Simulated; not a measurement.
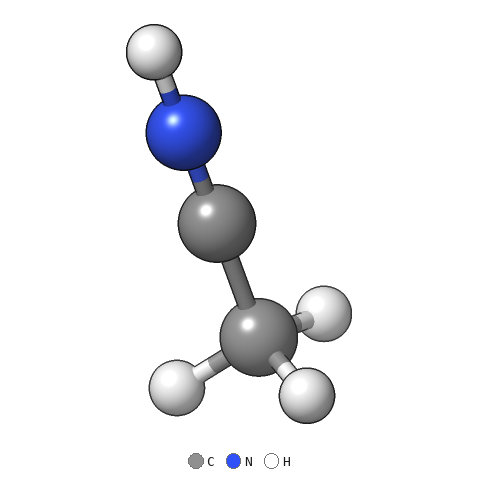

Figure made from data computed with an electronic-structure code.

Ball-and-stick drawing of a structure.

The species has charge +1 and is a spin singlet.

Describe the molecule.

The species is C₂H₄N⁺. This geometry has C3v symmetry. Coordination: 1 C tetrahedral; 1 C linear; 1 N linear.

The PBE0-D4/def2-TZVP run behind this (7 atoms in its input) took 5.5 s on 2 threads of Arm Neoverse V2. The host was shared with other jobs. The program was a development build.
